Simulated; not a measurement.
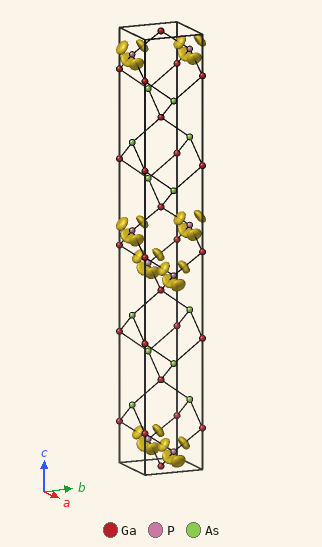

*Ga₅As₃P₂. Isosurface of the ELF at 0.85 (yellow), seen slightly off an axis. Core shells and regions of very low density are left out. Sticks mark near contacts.*

Space group I-4m2; a structure generated by program, which may or may not match a known phase; computed pressure about −3 GPa in this cell.

Computed with DFT PBEsol, scalar-relativistic, plane waves, PAW.

In a PAW calculation such maps are meaningful between the atoms, not at the nuclei.

What do the ELF domains correspond to?

Answer. The ELF exceeds this value in 16 lobes of the valence shell of P pointing towards Ga (polar bonds), counted in one cell of 20 atoms. Any copies at cell faces, edges or corners count once.

Values along some short contacts:
Ga–P (2.41 Å): the ELF peaks at about 0.90 in the valence shell of P, 0.9 Å from its nucleus, and is about 0.75 at the midpoint. Ga–As (2.47 Å): the ELF peaks at about 0.80 between the atoms (a shared electron pair).

How much charge does the calculation move between the atoms?

Answer. Electrons move from Ga towards P and As. Bader charges: Ga +0.65 to +0.79, P −0.79 and As −0.65 e.

The PBEsol single point behind this (10 atoms in its input) took 3.4 min on 4 threads of Intel Xeon Platinum 8375C (Ice Lake), with a peak memory of 3.3 GiB. The command was `dft run input.yaml --threads 4 --pin off --max-ram 8192MiB --backend cpu --events-out ev --progress --plain --runs-dir out`. The host was shared with other jobs. The program was a development build.
